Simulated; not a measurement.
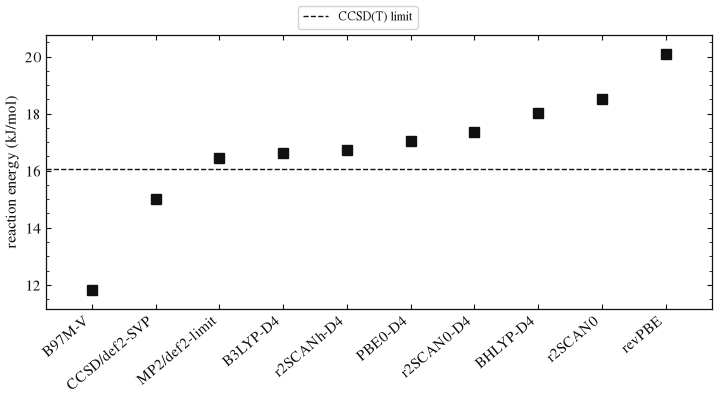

Electronic reaction energy of CH₅ClGeSe ([CH3][GeH]([Cl])[SeH]) + CH₄S (CS) → C₂H₇ClGeS (C[S][GeH]([CH3])[Cl]) + H₂Se ([SeH2]) (SMILES in brackets) at several levels (functionals in def2-TZVPP unless a basis is named), isolated molecules at PBE0-D4 triple-zeta geometries, minima by their frequencies, no zero-point or thermal terms. The line is frozen-core CCSD(T) at the basis limit (MP2 extrapolated from triple and quadruple zeta, plus CCSD(T) less MP2 in a smaller set). No dispersion term is added to r2SCAN0 and revPBE. The distance of CCSD/def2-SVP to the limit includes basis error.

Which level comes closest to the line (CCSD(T) limit), and which misses most?

Answer. Closest MP2/def2-limit (16.4 kJ/mol), against 16.1 kJ/mol; farthest B97M-V (11.8 kJ/mol).

Give the values.

Answer.
| level | kJ/mol | less CCSD(T) limit |
| --- | --- | --- |
| B97M-V | 11.8 | −4.2 |
| CCSD/def2-SVP | 15.0 | −1.1 |
| MP2/def2-limit | 16.4 | 0.4 |
| B3LYP-D4 | 16.6 | 0.5 |
| r2SCANh-D4 | 16.7 | 0.7 |
| PBE0-D4 | 17.0 | 1.0 |
| r2SCAN0-D4 | 17.3 | 1.3 |
| BHLYP-D4 | 18.0 | 2.0 |
| r2SCAN0 | 18.5 | 2.4 |
| revPBE | 20.1 | 4.0 |
| CCSD(T) limit | 16.1 | 0.0 |

Note: no scalar relativity up to krypton; outer-core shells are correlated without core-valence functions, which makes the correlated values less sure; one conformer of each flexible molecule.
